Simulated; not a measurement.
# Lu4C3: one candidate of a structure search, part 2 of 3

Where does this trial cell of Lu4C3 go when cell and atoms are let free?

DFT PBE, scalar-relativistic, plane waves, PAW. Earlier steps stand in the parts before.

### 3 A loose first relaxation

input.yaml reads:

```yaml
crystal:
  lattice:
    - [4.75240759, 0.0, 0.0]
    - [0.0, 4.75240759, 0.0]
    - [0.0, 0.0, 4.75240759]
  atoms:
    - { symbol: Lu, position: [0.5, 0.5, 0.5] }
    - { symbol: Lu, position: [0.5, 0.0, 0.0] }
    - { symbol: Lu, position: [0.0, 0.5, 0.0] }
    - { symbol: Lu, position: [0.0, 0.0, 0.5] }
    - { symbol: C, position: [0.5, 0.5, 0.0] }
    - { symbol: C, position: [0.0, 0.5, 0.5] }
    - { symbol: C, position: [0.5, 0.0, 0.5] }
basis:
  ecutwfc: 420
kpoints:
  mp_grid: { grid: [4, 4, 4] }
hamiltonian:
  xc: pbe
scf:
  occupations: { method: gaussian, width: 0.1 }
  lower_state_search: "off"
output:
  forces: true
  stress: true
  eigenvalues: true
relax:
  adjacent_minimum: "off"
  f_tol: 0.04
  max_steps: 70
  cell: { stress_tol: 0.4 }
```

Launch:

```bash
$ dft run input.yaml --threads 1 --pin off --max-ram 2048MiB --backend cpu --events-out ev --progress --plain --runs-dir out
```

Log:

```text
Warning: RAYON_NUM_THREADS=1 ignored (pool sized by the plan → 1); use --threads N
Engine: dft, x86_64-unknown-linux-gnu
Pseudopotentials: kind: paw
Pseudopotential: Lu, paw, valence charge 25, recommended cutoff 420 eV (normal), Lu.paw
Pseudopotential: C, paw, valence charge 4, recommended cutoff 420 eV (normal), C.paw
Functional definition: PBE
  parameter kappa = 0.804
  parameter beta = 0.06672455060314922
  exchange = pbe_x(kappa = kappa, mu = beta*pi^2/3)
  correlation = pbe_c(beta = beta)
Crystal: 7 atoms, lattice volume = 107.335 Å³
Basis set: ecut = 420 eV, 2103 PW (Γ), exchange–correlation on 64×64×64 points (8 copies of the dense FFT grid, shifted against one another)
Bands: 68, of which v1, the nominal top of the filled ones, is band 56 counted from 1 (55 counted from 0)
Symmetry: 48 space group operations
Space group: Pm-3m (ITA 221), of the structure as read, at distance tolerance 4.8e-5 Å
k-points: 10 of 64
Non-local potential: Lu, projectors of the file, l = 0: 3, l = 1: 2, l = 2: 2, l = 3: 3
Non-local potential: C, projectors of the file, l = 0: 2, l = 1: 2, l = 2: 1
PAW form: soft (Blöchl's): semilocal exchange-correlation on the pseudo side does not see the compensation charge
PAW one-centre angular grid: Lu, 590 points (default); XC on 64 Gauss nodes
PAW one-centre angular grid: C, 110 points (default); XC on 64 Gauss nodes
Initial density: superposition of atomic densities (neutral atoms: chi_scale 0, normalization atom), corrected by the library's trained network
Initial wavefunctions: pseudopotential atomic-orbital guess
Functional: x = pbe(κ = 0.804, μ = 0.2195149727645171), c = pbe(β = 0.06672455060314922)
SCF iter   1: F=—  HF=-59683.810631 eV  |F-HF|=—  |Δ(HF+E_count)|=         —  Δρ=1.27e-2  dr2=5.94e-1  ethr=1.77e-3  ⟨swp⟩=6.4  Hψ=2792  notcnv=0  defer=8
preconditioner: auto → Kerker (q_TF=auto, 2.748 Å⁻¹)  [metal: Δε(μ)=0.088 eV  Ē_g=12.733 eV  σ=0.100 eV  W_gap=0.40  n_scr=32 (ndim 8)  ℏωp=36.6 eV  f_vac=0.000  D(μ)=6.91/eV (n_scr^D=80)]
SCF iter   2: F=—  HF=-59683.725746 eV  |F-HF|=—  |Δ(HF+E_count)|=   8.49e-2  Δρ=7.09e-3  dr2=2.27e-1  ethr=5.31e-4  ⟨swp⟩=2.6  Hψ=1312  notcnv=0  defer=20
SCF iter   3: F=—  HF=-59683.691731 eV  |F-HF|=—  |Δ(HF+E_count)|=   3.40e-2  Δρ=2.76e-3  dr2=9.30e-3  ethr=2.03e-4  ⟨swp⟩=2.5  Hψ=940  notcnv=0  defer=20
SCF iter   4: F=—  HF=-59683.687001 eV  |F-HF|=—  |Δ(HF+E_count)|=   4.73e-3  Δρ=1.69e-3  dr2=2.98e-3  ethr=8.30e-6  ⟨swp⟩=3.0  Hψ=1433  notcnv=0  defer=53
SCF iter   5: F=—  HF=-59683.686786 eV  |F-HF|=—  |Δ(HF+E_count)|=   2.15e-4  Δρ=6.21e-4  dr2=1.31e-3  ethr=2.66e-6  ⟨swp⟩=2.0  Hψ=1088  notcnv=0  defer=58
SCF iter   6: F=—  HF=-59683.686587 eV  |F-HF|=—  |Δ(HF+E_count)|=   2.00e-4  Δρ=1.77e-4  dr2=8.31e-5  ethr=1.17e-6  ⟨swp⟩=2.2  Hψ=1022  notcnv=0  defer=58
SCF iter   7: F=—  HF=-59683.686411 eV  |F-HF|=—  |Δ(HF+E_count)|=   1.76e-4  Δρ=8.26e-5  dr2=6.35e-6  ethr=7.42e-8  ⟨swp⟩=2.6  Hψ=1214  notcnv=0  defer=58
SCF iter   8: F=—  HF=-59683.686407 eV  |F-HF|=—  |Δ(HF+E_count)|=   3.90e-6  Δρ=4.62e-5  dr2=2.76e-6  ethr=5.67e-9  ⟨swp⟩=3.3  Hψ=1590  notcnv=0  defer=58
SCF iter   9: F=—  HF=-59683.686408 eV  |F-HF|=—  |Δ(HF+E_count)|=   6.49e-7  Δρ=1.67e-5  dr2=5.49e-7  ethr=2.46e-9  ⟨swp⟩=2.1  Hψ=1144  notcnv=0  defer=58
SCF iter  10: F=-59683.686407 eV  HF=-59683.686408 eV  |F-HF|=2.62e-8  |Δ(HF+E_count)|=   8.02e-8  Δρ=6.62e-6  dr2=7.06e-8  ethr=8.93e-11  ⟨swp⟩=13.8  Hψ=4744  notcnv=0
SCF 1 converged in 10 iterations: F = -59683.686407 eV  dr2 = 7.06e-8
relax step   1: F+E_penalty+E_count = -59683.68640749 eV  Δ(F+E_penalty+E_count) = +0.000e0 eV  max|allowed force component| = 4.418e-29 eV/Å  Δτ_max = 0.0000 Å  P = +12.274 GPa  Ω = 107.335 Å³  (10 SCF iters, dr2 threshold 1.00e-7 eV, accepted)
Crystal: 7 atoms, lattice volume = 123.862 Å³
Basis set: ecut = 420 eV, 2469 PW (Γ), exchange–correlation on 64×64×64 points (8 copies of the dense FFT grid, shifted against one another)
Initial density: handed on by an earlier stage of this run
Initial wavefunctions: those handed on with the density
iter 1 solved again at ethr=1.24e-3 eV; its pass at ethr=3.10e-3 eV (dr2=1.38e0 eV) is discarded
SCF iter   1: F=—  HF=-59684.136984 eV  |F-HF|=—  |Δ(HF+E_count)|=         —  Δρ=2.41e-2  dr2=1.38e0  ethr=1.24e-3  ⟨swp⟩=2.2  Hψ=5370  notcnv=0
preconditioner: auto → Kerker (q_TF=auto, 2.683 Å⁻¹)  [metal: Δε(μ)=0.068 eV  Ē_g=12.762 eV  σ=0.100 eV  W_gap=0.36  n_scr=32 (ndim 8)  ℏωp=34.0 eV  f_vac=0.000  D(μ)=7.02/eV (n_scr^D=80)]
SCF iter   2: F=—  HF=-59683.945162 eV  |F-HF|=—  |Δ(HF+E_count)|=   1.92e-1  Δρ=1.10e-2  dr2=3.75e-1  ethr=1.24e-3  ⟨swp⟩=3.2  Hψ=1325  notcnv=0
SCF iter   3: F=—  HF=-59683.888173 eV  |F-HF|=—  |Δ(HF+E_count)|=   5.70e-2  Δρ=2.86e-3  dr2=1.91e-2  ethr=3.34e-4  ⟨swp⟩=2.9  Hψ=1284  notcnv=0  defer=22
SCF iter   4: F=—  HF=-59683.882344 eV  |F-HF|=—  |Δ(HF+E_count)|=   5.83e-3  Δρ=2.42e-3  dr2=5.39e-3  ethr=1.71e-5  ⟨swp⟩=3.0  Hψ=1692  notcnv=0  defer=22
SCF iter   5: F=—  HF=-59683.885084 eV  |F-HF|=—  |Δ(HF+E_count)|=   2.74e-3  Δρ=2.07e-3  dr2=1.04e-2  ethr=4.81e-6  ⟨swp⟩=3.3  Hψ=1848  notcnv=0  defer=11
SCF iter   6: F=—  HF=-59683.883153 eV  |F-HF|=—  |Δ(HF+E_count)|=   1.93e-3  Δρ=1.06e-3  dr2=1.76e-3  ethr=4.81e-6  ⟨swp⟩=3.5  Hψ=1683  notcnv=0  defer=11
SCF iter   7: F=—  HF=-59683.883061 eV  |F-HF|=—  |Δ(HF+E_count)|=   9.20e-5  Δρ=1.84e-4  dr2=3.16e-5  ethr=1.57e-6  ⟨swp⟩=3.0  Hψ=1348  notcnv=0  defer=11
SCF iter   8: F=—  HF=-59683.883259 eV  |F-HF|=—  |Δ(HF+E_count)|=   1.98e-4  Δρ=1.44e-4  dr2=4.55e-5  ethr=2.82e-8  ⟨swp⟩=3.1  Hψ=1698  notcnv=0  defer=11
SCF iter   9: F=—  HF=-59683.883257 eV  |F-HF|=—  |Δ(HF+E_count)|=   2.19e-6  Δρ=6.35e-5  dr2=6.91e-6  ethr=2.82e-8  ⟨swp⟩=2.0  Hψ=1009  notcnv=0  defer=11
SCF iter  10: F=-59683.883256 eV  HF=-59683.883256 eV  |F-HF|=1.46e-7  |Δ(HF+E_count)|=   7.19e-7  Δρ=9.02e-6  dr2=1.65e-7  ethr=6.25e-10  ⟨swp⟩=14.1  Hψ=5764  notcnv=0
SCF 2 converged in 10 iterations: F = -59683.883256 eV  dr2 = 1.65e-7
relax step   2: F+E_penalty+E_count = -59683.88325621 eV  Δ(F+E_penalty+E_count) = -1.968e-1 eV  max|allowed force component| = 1.592e-28 eV/Å  Δτ_max = 0.0000 Å  P = -6.091 GPa  Ω = 123.862 Å³  energy of the carried Pulay correction = -1.819e-2 eV  (10 SCF iters, dr2 threshold 7.00e-7 eV, accepted)
Crystal: 7 atoms, lattice volume = 117.845 Å³
Basis set: ecut = 420 eV, 2325 PW (Γ), exchange–correlation on 64×64×64 points (8 copies of the dense FFT grid, shifted against one another)
iter 1 solved again at ethr=1.43e-4 eV; its pass at ethr=3.10e-3 eV (dr2=1.60e-1 eV) is discarded
SCF iter   1: F=—  HF=-59684.047395 eV  |F-HF|=—  |Δ(HF+E_count)|=         —  Δρ=8.10e-3  dr2=1.63e-1  ethr=1.43e-4  ⟨swp⟩=3.2  Hψ=4326  notcnv=0
preconditioner: auto → Resta (q_TF=auto, 2.705 Å⁻¹)  ε∞=8.8  [insulator: Δε(μ)=0.178 eV  Ē_g=12.510 eV  σ=0.100 eV  W_gap=0.54  n_scr=32 (ndim 8)  ℏωp=34.9 eV  f_vac=0.000  D(μ)=6.42/eV (n_scr^D=80)  ε∞_Penn≈8.8]
SCF iter   2: F=—  HF=-59684.024585 eV  |F-HF|=—  |Δ(HF+E_count)|=   2.28e-2  Δρ=2.49e-3  dr2=1.18e-2  ethr=1.43e-4  ⟨swp⟩=3.3  Hψ=1171  notcnv=0
SCF iter   3: F=—  HF=-59684.022534 eV  |F-HF|=—  |Δ(HF+E_count)|=   2.05e-3  Δρ=9.68e-4  dr2=1.05e-3  ethr=1.06e-5  ⟨swp⟩=2.2  Hψ=1192  notcnv=0  defer=5
SCF iter   4: F=—  HF=-59684.022362 eV  |F-HF|=—  |Δ(HF+E_count)|=   1.72e-4  Δρ=4.26e-4  dr2=2.83e-4  ethr=9.37e-7  ⟨swp⟩=3.2  Hψ=1552  notcnv=0  defer=5
SCF iter   5: F=—  HF=-59684.022458 eV  |F-HF|=—  |Δ(HF+E_count)|=   9.60e-5  Δρ=1.71e-4  dr2=3.73e-5  ethr=2.53e-7  ⟨swp⟩=3.5  Hψ=1660  notcnv=0  defer=5
SCF iter   6: F=—  HF=-59684.022432 eV  |F-HF|=—  |Δ(HF+E_count)|=   2.54e-5  Δρ=8.69e-5  dr2=9.51e-6  ethr=3.33e-8  ⟨swp⟩=3.8  Hψ=1776  notcnv=0  defer=5
SCF iter   7: F=—  HF=-59684.022427 eV  |F-HF|=—  |Δ(HF+E_count)|=   5.82e-6  Δρ=4.96e-5  dr2=2.93e-6  ethr=8.49e-9  ⟨swp⟩=3.0  Hψ=1531  notcnv=0  defer=5
SCF iter   8: F=-59684.022426 eV  HF=-59684.022426 eV  |F-HF|=2.70e-7  |Δ(HF+E_count)|=   3.47e-7  Δρ=2.46e-5  dr2=4.78e-7  ethr=6.25e-10  ⟨swp⟩=13.8  Hψ=5961  notcnv=0
SCF 3 converged in 8 iterations: F = -59684.022426 eV  dr2 = 4.78e-7
relax step   3: F+E_penalty+E_count = -59684.02242600 eV  Δ(F+E_penalty+E_count) = -1.392e-1 eV  max|allowed force component| = 1.904e-28 eV/Å  Δτ_max = 0.0000 Å  P = -0.769 GPa  Ω = 117.845 Å³  energy of the carried Pulay correction = -1.187e-2 eV  (8 SCF iters, dr2 threshold 7.00e-7 eV, accepted)
[... 12 lines left out ...]
relax step   4: F+E_penalty+E_count = -59684.02504488 eV  Δ(F+E_penalty+E_count) = -2.619e-3 eV  max|allowed force component| = 3.008e-28 eV/Å  Δτ_max = 0.0000 Å  P = -0.023 GPa  Ω = 117.110 Å³  energy of the carried Pulay correction = -1.108e-2 eV  (7 SCF iters, dr2 threshold 7.00e-7 eV, accepted)
Basis set: ecut = 420 eV, 2301 PW (Γ), exchange–correlation on 72×72×72 points (8 copies of the dense FFT grid, shifted against one another)
Initial wavefunctions: pseudopotential atomic-orbital guess (no wavefunctions were taken with the density)
iter 1 solved again at ethr=1.84e-7 eV; its pass at ethr=3.10e-3 eV (dr2=2.06e-4 eV) is discarded
SCF iter   1: F=—  HF=-59684.039923 eV  |F-HF|=—  |Δ(HF+E_count)|=         —  Δρ=3.48e-4  dr2=2.78e-5  ethr=1.84e-7  ⟨swp⟩=4.9  Hψ=5642  notcnv=0
preconditioner: auto → Kerker (q_TF=auto, 2.708 Å⁻¹)  [metal: Δε(μ)=0.049 eV  Ē_g=12.604 eV  σ=0.100 eV  W_gap=0.27  n_scr=32 (ndim 8)  ℏωp=35.0 eV  f_vac=0.000  D(μ)=6.20/eV (n_scr^D=56)]
SCF iter   2: F=—  HF=-59684.040018 eV  |F-HF|=—  |Δ(HF+E_count)|=   9.44e-5  Δρ=1.95e-4  dr2=9.58e-6  ethr=2.48e-8  ⟨swp⟩=2.7  Hψ=1532  notcnv=0
SCF iter   3: F=—  HF=-59684.040046 eV  |F-HF|=—  |Δ(HF+E_count)|=   2.87e-5  Δρ=1.08e-4  dr2=1.95e-6  ethr=8.55e-9  ⟨swp⟩=2.4  Hψ=1374  notcnv=0
SCF iter   4: F=—  HF=-59684.040058 eV  |F-HF|=—  |Δ(HF+E_count)|=   1.17e-5  Δρ=3.83e-5  dr2=2.61e-7  ethr=1.74e-9  ⟨swp⟩=2.0  Hψ=1137  notcnv=0
SCF iter   5: F=—  HF=-59684.040059 eV  |F-HF|=—  |Δ(HF+E_count)|=   1.46e-6  Δρ=1.06e-5  dr2=2.56e-8  ethr=2.33e-10  ⟨swp⟩=2.5  Hψ=1343  notcnv=0
SCF iter   6: F=—  HF=-59684.040059 eV  |F-HF|=—  |Δ(HF+E_count)|=   8.23e-8  Δρ=2.99e-6  dr2=3.34e-9  ethr=4.00e-12  ⟨swp⟩=9.8  Hψ=4216  notcnv=0
SCF iter   7: F=-59684.040059 eV  HF=-59684.040059 eV  |F-HF|=5.09e-10  |Δ(HF+E_count)|=   1.33e-9  Δρ=6.50e-7  dr2=3.92e-10  ethr=2.98e-12  ⟨swp⟩=6.2  Hψ=3210  notcnv=0
SCF 5 converged in 7 iterations: F = -59684.040059 eV  dr2 = 3.92e-10
relax step   5: F+E_penalty+E_count = -59684.04005945 eV  Δ(F+E_penalty+E_count) = -1.501e-2 eV  max|allowed force component| = 1.509e-28 eV/Å  Δτ_max = 0.0000 Å  P = +0.110 GPa  Ω = 117.110 Å³  stress off target by 1.10e-1 GPa  SCF on the basis re-selected at this cell (its energy is not comparable with the rows above)  (7 SCF iters)
basis re-selected at this cell: Δ(F+E_penalty+E_count) = -1.501e-2 eV, ΔP = +0.133 GPa vs the last step (what re-selecting the basis moved, of the pressure what is left beyond the Pulay correction that the steps carried, after the strain that the cell walked since its last selection, with what the two solves' SCF thresholds leave and, on support functions, any second-order correction that the steps lacked; it is no measure of the basis error at this ecutwfc). The dense FFT grid was sized anew with the basis: this SCF ran on 36×36×36 points, the steps before it on 32×32×32, so part of this shift can come from that change (see relax.cell in the input reference). This SCF's stress stands 1.10e-1 GPa from its target on what of the cell is left free (relax.cell.stress_tol is 4.00e-1 GPa) and its largest allowed force component is 1.51e-28 eV/Å (relax.f_tol is 4.00e-2 eV/Å): within both
SCF converged after 7 iterations
Free energy (F): -59684.040059 eV
Harris-Foulkes:  -59684.040059 eV  (|F-HF|=5.09e-10)
Internal energy: -59684.009103 eV  (E = F + TS)
E sigma→0 (E₀):  -59684.024581 eV
Entropy (-TS):   -0.030956 eV (-4.422 meV/atom)
Fermi energy:    14.502942 eV
--- Per-component energies (eV) ---
  E_band       = 310.044443
  E_kinetic    = 1945.767343
  E_local      = -25972.953139  (includes V_loc(G=0)·N_el)
  E_nonlocal   = 2373.805949
  E_hartree    = 10892.603091
  E_xc         = -1022.354682
  E_vxc        = -1219.052319  (∫ρ·V_xc dr)
  E_paw        = -29788.218106  (= ΣΔE_a)
  E_vpaw       = 1397.267575  (= ΣTr[D̂ρ^β])
  E_aug_tail   = 0.000137  (compensation charges beyond the density's cutoff)
  E_ewald      = -18112.659698
  E_smearing   = -0.030956  (= −TS)
  E_closure    = 0.000000  (closes the sum)
  Σ components = -59684.040059   (vs F -59684.040059, Δ=0.00e0)
--- Forces (eV/Å), atoms counted from 1 ---
  atom   1  Lu    -0.00000000    -0.00000000     0.00000000
  atom   2  Lu     0.00000000     0.00000000    -0.00000000
  atom   3  Lu     0.00000000     0.00000000    -0.00000000
  atom   4  Lu    -0.00000000     0.00000000     0.00000000
  atom   5  C      0.00000000    -0.00000000    -0.00000000
  atom   6  C      0.00000000     0.00000000    -0.00000000
  atom   7  C      0.00000000     0.00000000    -0.00000000
  max |Σ_I F_I| component: 1.22e-28 eV/Å
--- Stress (GPa, compression-positive) ---
        0.109621       0.000000       0.000000
        0.000000       0.109621       0.000000
        0.000000       0.000000       0.109621
  P = ⅓ Tr σ = 0.1096 GPa (1.096 kbar)
--- Band table (eV; the first three rows and the last of 10) ---
  k-point 0: bands = ["-40.3166", "-40.2857", "-40.2857", "-39.4507", "-11.3484", "-11.3484", "-11.3484", "-10.9135", "-10.9135", "-10.9135", "-10.9048", "-10.9048", "-10.9048", "-10.1755", "-10.1755", "-10.1755", "4.2876", "5.6162", "5.6162", "10.7680", "10.7680", "10.7680", "10.8167", "10.8167", "10.8167", "10.8254", "10.8254", "10.8254", "10.8265", "10.8494", "10.8494", "10.8494", "10.9068", "10.9068", "10.9122", "10.9122", "10.9122", "10.9858", "10.9858", "10.9858", "11.5710", "11.5710", "11.5710", "11.6054", "11.6054", "11.6054", "11.6273", "12.0395", "13.5550", "13.5550", "13.5550", "14.7278", "14.7278", "14.7278", "15.4489", "15.4489", "15.4489", "16.1134", "16.1134", "16.1134", "17.7936", "17.7936", "17.7936", "19.8499", "19.8499", "21.5157", "21.7133", "21.7575"]
  k-point 1: bands = ["-40.3126", "-40.2896", "-40.2856", "-39.4509", "-11.3261", "-11.3261", "-11.3127", "-10.9430", "-10.9321", "-10.9321", "-10.9116", "-10.9004", "-10.9004", "-10.2064", "-10.1860", "-10.1860", "4.6714", "5.7147", "5.8744", "10.7620", "10.7749", "10.7749", "10.8122", "10.8144", "10.8144", "10.8223", "10.8273", "10.8273", "10.8339", "10.8487", "10.8557", "10.8557", "10.8937", "10.8951", "10.9067", "10.9214", "10.9214", "10.9779", "10.9779", "10.9964", "11.5381", "11.5705", "11.5705", "11.5877", "11.6082", "11.6082", "11.6235", "12.0417", "13.2424", "13.4248", "13.4248", "14.1730", "14.1730", "14.1791", "14.5503", "15.0495", "15.5991", "15.5991", "16.6028", "16.6028", "17.1422", "18.6615", "18.6942", "18.6942", "20.0748", "20.7948", "20.7948", "21.3258"]
  k-point 2: bands = ["-40.3061", "-40.2960", "-40.2856", "-39.4510", "-11.3010", "-11.3010", "-11.2684", "-10.9812", "-10.9573", "-10.9573", "-10.9183", "-10.8920", "-10.8920", "-10.2371", "-10.1967", "-10.1967", "5.2723", "5.6401", "6.1705", "10.7645", "10.7826", "10.7826", "10.7990", "10.8100", "10.8100", "10.8211", "10.8294", "10.8294", "10.8467", "10.8565", "10.8647", "10.8647", "10.8693", "10.8752", "10.9066", "10.9324", "10.9324", "10.9673", "10.9673", "11.0223", "11.3100", "11.5483", "11.5688", "11.5688", "11.6122", "11.6122", "11.6200", "11.9620", "13.0076", "13.1679", "13.2891", "13.2891", "13.9266", "13.9266", "13.9381", "15.3688", "15.3688", "15.8130", "16.0983", "17.1618", "17.4841", "17.4841", "19.4203", "19.4203", "20.6064", "20.7291", "20.8345", "20.8345"]
  k-point 9: bands = ["-40.2958", "-40.2958", "-40.2958", "-39.4510", "-11.5515", "-11.1893", "-11.1893", "-11.1893", "-11.1169", "-11.1169", "-10.7621", "-10.7621", "-10.7621", "-10.1599", "-10.1599", "-10.1599", "6.8839", "6.8839", "6.8839", "10.3410", "10.6565", "10.6565", "10.6565", "10.7579", "10.8168", "10.8168", "10.8168", "10.8259", "10.8259", "10.8665", "10.8665", "10.8665", "10.8740", "10.8740", "10.8748", "10.8748", "10.8748", "10.9445", "10.9916", "10.9916", "10.9916", "11.0320", "11.0320", "11.0320", "11.6203", "11.6293", "11.6293", "11.6293", "11.6621", "11.6621", "11.6621", "13.1315", "13.1315", "13.1315", "13.3499", "13.3499", "15.3722", "16.3159", "16.3159", "16.3159", "21.1483", "21.1483", "21.1483", "21.3434", "21.4154", "21.4154", "21.6682", "21.6682"]
--- Relaxed structure (4 steps of the walk, 4 accepted, 1 SCFs on fresh bases) ---
  F+E_penalty+E_count = -59684.04005945 eV   max|allowed force component| = 1.509e-28 eV/Å   (the final SCF, on the basis selected at the relaxed cell)
  cell:  # Å, volume = 117.1096 Å³
    - [4.892500164116494, 3.05340143266393e-33, -2.246918268451775e-34]
    - [2.0262387956574045e-33, 4.892500164116494, -5.135813185032629e-34]
    - [-2.246918268451775e-34, -6.419766481290786e-34, 4.892500164116494]
  atoms:
    - { symbol: Lu, position: [0.49999999999999994, 0.49999999999999994, 0.49999999999999994] }
    - { symbol: Lu, position: [0.49999999999999994, 5.465193606706461e-37, -8.668927782224068e-38] }
    - { symbol: Lu, position: [3.769099040504304e-37, 0.49999999999999994, -3.392189133242707e-38] }
    - { symbol: Lu, position: [-4.5229188087680875e-38, 5.842103536963028e-38, 0.49999999999999994] }
    - { symbol: C, position: [0.49999999999999994, 0.49999999999999994, -1.3945666436118505e-37] }
    - { symbol: C, position: [4.824446766630389e-37, 0.49999999999999994, 0.49999999999999994] }
    - { symbol: C, position: [0.49999999999999994, 3.61833507378873e-37, 0.49999999999999994] }
```

It took 44 s on 1 thread of Intel Xeon Platinum 8259CL at 2.50GHz (Skylake/Cascade Lake), shared host; peak memory 0.48 GiB.

Relaxation path:

```csv
step,E - E(step 1) (eV/cell),largest force component (eV/Å),pressure (GPa),volume (Å³)
1,0.0000,0.0000,12.27,107.33
2,-0.1968,0.0000,-6.09,123.86
3,-0.3360,0.0000,-0.77,117.84
4,-0.3386,0.0000,-0.02,117.11
5,-0.3537,0.0000,0.11,117.11
```

Step 1 is the start. Step 5 repeats the geometry before it on a plane-wave basis chosen anew for that cell, so its energy need not be comparable with the rows above.

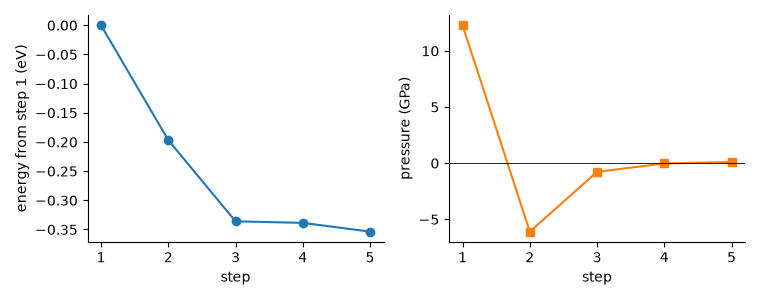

Energy and pressure along the relaxation.

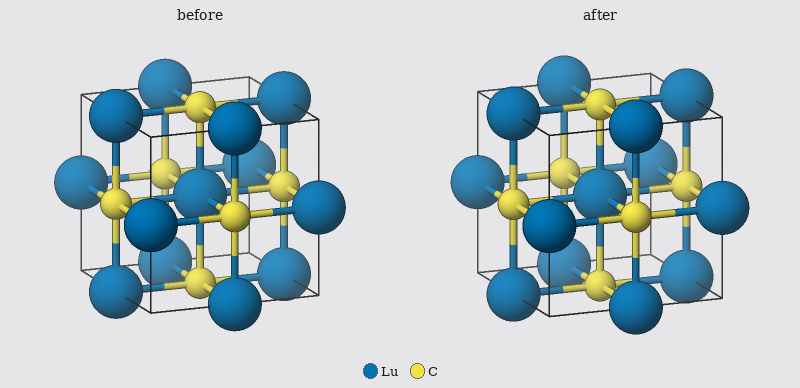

Before and after, at one scale.

|  | before | after | change |
| --- | --- | --- | --- |
| a (Å) | 4.752 | 4.893 | +2.9 % |
| b (Å) | 4.752 | 4.893 | +2.9 % |
| c (Å) | 4.752 | 4.893 | +2.9 % |
| volume (Å³/atom) | 15.33 | 16.73 | +9.1 % |
| shortest distance (Å) | 2.376 | 2.446 | +2.9 % |
| space group (0.01 Å) | Pm-3m | Pm-3m | same |

The run keeps the 48 symmetry operations of the start, so it could not have lowered the symmetry.

[end of part 2 of 3]
